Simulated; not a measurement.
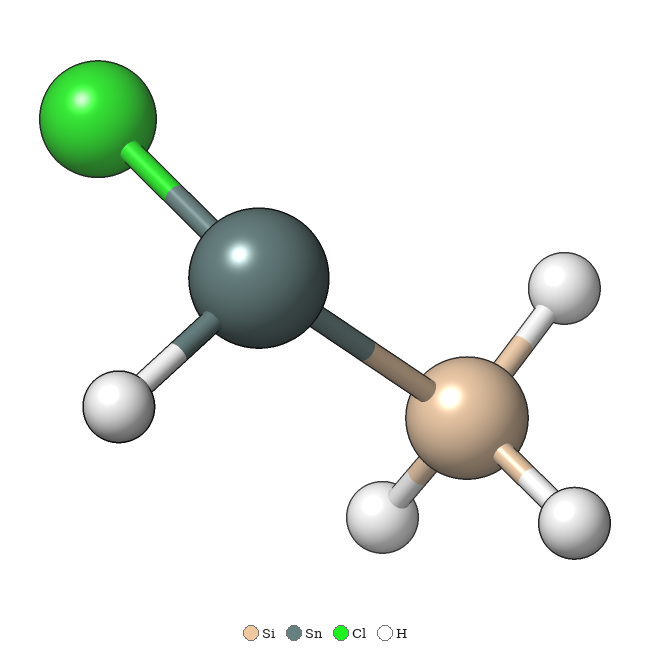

The picture shows the input geometry.

The calculation was set up as follows.

```yaml
crystal:
  periodic: [false, false, false]
  atoms:
    - {symbol: Si, position_ang: [-0.951273, 0.469484, -0.380694]}
    - {symbol: Sn, position_ang: [0.906231, -1.223407, 0.255555]}
    - {symbol: Cl, position_ang: [2.909824, -0.136610, -0.339454]}
    - {symbol: H, position_ang: [-2.267606, -0.124830, -0.030468]}
    - {symbol: H, position_ang: [-0.872317, 0.692086, -1.845116]}
    - {symbol: H, position_ang: [-0.764478, 1.753259, 0.344623]}
    - {symbol: H, position_ang: [1.100816, -1.498081, 1.949954]}
basis:
  gaussian: {orbitals: def2-SVP}
magnetization: {spin_polarized: true, initial_magnetization: 1}
hamiltonian: {xc: {name: BLYP}, dispersion: d3bj}
md: {timestep: 0.5 fs, n_steps: 20, ensemble: nvt_langevin, temperature: 1000, initial_velocities: maxwell_boltzmann, friction: 0.01, seed: 863}
```

It was started with:

```sh
dft run in.yaml --threads 4 --pin off --events-out ev --progress --plain --max-ram 10444MiB
```

Output (its end):

```
mean field -26288.46392191 eV, -966.0832301693 hartree, gradient 2.3e-5 eV, S^2 0.751190; 1 other end points of the search recorded, 0 dependent functions left out
the calculation of the forces begins
reference -26288.46427523 eV, -966.0832431534 hartree; 29, 28 occupied and 53, 54 virtual orbitals, 914 factors
md step    20: t =    10.00 fs  T =   622.8 K  F+E_penalty+E_count = -26288.84224835 eV  E_kin = 0.563532 eV  (29 SCF iters)
Total energy: -26288.84260166 eV, -966.0971463937 hartree
Atom 0 at    -1.027076     0.398611    -0.335485 Å, force    -1.838068    -0.343322    -0.104234 eV/Å
Atom 1 at     0.927298    -1.205185     0.278324 Å, force    -0.038347    -0.566616     0.335989 eV/Å
Atom 2 at     2.961432    -0.122568    -0.378071 Å, force     0.263217     0.192111    -0.036210 eV/Å
Atom 3 at    -2.404203    -0.358747    -0.103001 Å, force     1.063486     0.289863    -0.044918 eV/Å
Atom 4 at    -1.048704     0.612000    -1.835944 Å, force     0.247674     0.209891     0.286566 eV/Å
Atom 5 at    -1.217777     1.643919     0.495197 Å, force     0.301404     0.074913    -0.196569 eV/Å
Atom 6 at     1.103318    -1.543884     2.033173 Å, force     0.000634     0.143160    -0.240624 eV/Å
Dipole moment:    -0.337377    -0.135631     0.056251 e Å
```

The calculation finished and met its thresholds.

The run behind this (7 atoms in its input) took 21 s of wall time on 4 threads of Arm Neoverse V2. The host was shared, and the program was a development build.
